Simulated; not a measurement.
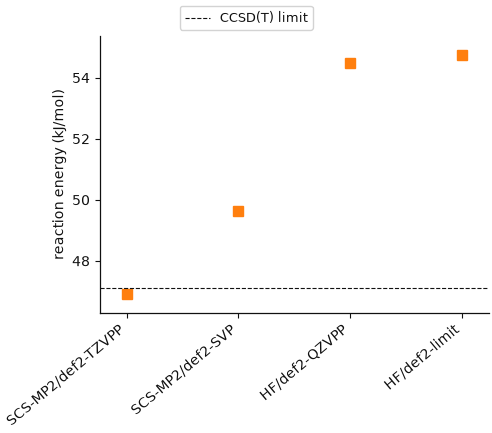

Electronic reaction energy of AlHF₂ ([F][AlH][F]) + CH₄O (CO) → CH₄AlFO (C[O][AlH][F]) + HF (F) (SMILES in brackets) at several levels (functionals in def2-TZVPP unless a basis is named), isolated molecules at PBE0-D4 triple-zeta geometries, minima by their frequencies, no zero-point or thermal terms. The line is frozen-core CCSD(T) at the basis limit (MP2 extrapolated from triple and quadruple zeta, plus CCSD(T) less MP2 in a smaller set). The distance of SCS-MP2/def2-TZVPP and SCS-MP2/def2-SVP to the limit includes basis error.

### What range do the values span, the line included?

From 46.9 kJ/mol (SCS-MP2/def2-TZVPP) to 54.7 kJ/mol (HF/def2-limit).

### Give the values.

| level | kJ/mol | less CCSD(T) limit |
| --- | --- | --- |
| SCS-MP2/def2-TZVPP | 46.9 | −0.2 |
| SCS-MP2/def2-SVP | 49.6 | 2.5 |
| HF/def2-QZVPP | 54.5 | 7.4 |
| HF/def2-limit | 54.7 | 7.6 |
| CCSD(T) limit | 47.1 | 0.0 |

Note: one conformer of each flexible molecule.
